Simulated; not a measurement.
Consider As chain started as a strip of triangles.

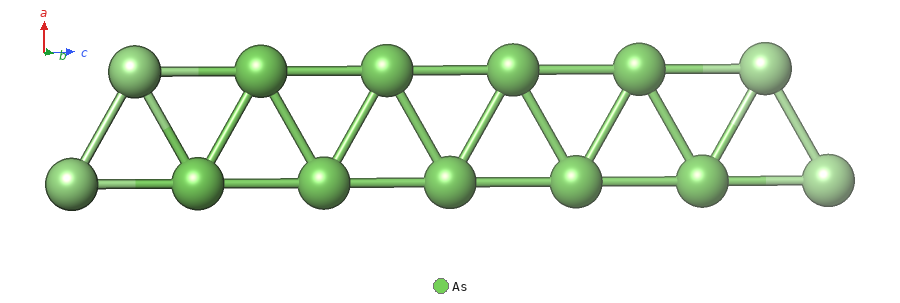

The structure (arsenic green). 1×1×4 cells are drawn. Some periodic images of atoms are drawn too.

The cell holds 2 atoms: 2 As. Cell: a = 9.000 Å, b = 7.500 Å, c = 2.541 Å, α = 90.0°, β = 90.0°, γ = 90.0°. Vacuum lies along a and b. The structure's axis is c.

```xyz
2
Lattice="9.0000 0.0000 0.0000 0.0000 7.5000 0.0000 0.0000 0.0000 2.5413" Properties=species:S:1:pos:R:3
As    3.3879    3.7500    0.0000
As    5.6121    3.7500    1.2707
```

Method: DFT LDA, plane waves, PAW; channels and complex bands of a perfect chain. Settings: cutoff 420 eV, 1×1×32 k-mesh, smearing width 0.05 eV.

Question: Predict the electronic bands.

An even count of 30 valence electrons could fill 15 bands, but bands overlap in energy here, so the system is a metal. Of the bands kept, 2 cross the Fermi level on this path.

The electronic bands at the labelled points (eV, zero at the Fermi level):

| point | band 12 | band 13 | band 14 | band 15 | band 16 | band 17 | band 18 | band 19 |
| --- | --- | --- | --- | --- | --- | --- | --- | --- |
| Γ | -10.89 | -4.12 | -3.59 | -0.93 | 1.98 | 3.28 | 4.41 | 5.39 |
| Z | -8.81 | -4.73 | -4.73 | 1.14 | 1.14 | 1.45 | 1.45 | 6.93 |

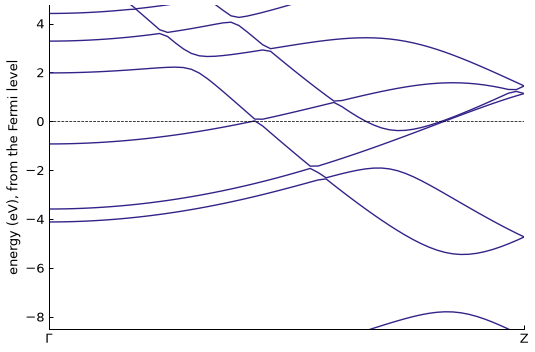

Electronic bands along the path.

Measured cost: 23 s on 4 threads of Arm Neoverse V1, shared host (SCF, transmission, bands and DOS, LDA, As, 2 atoms, k-mesh 1×1×32, cutoff 420 eV).

[Logs are printed without paths, hosts, clocks, repeated set-up lines and the standing remarks that a program may print on its own settings, such as how far it seeks lower states.]

[Hosts, paths, dates, database ids (printed as entryN), source tags and the programs' standing remarks are cut or masked in the printed files.]
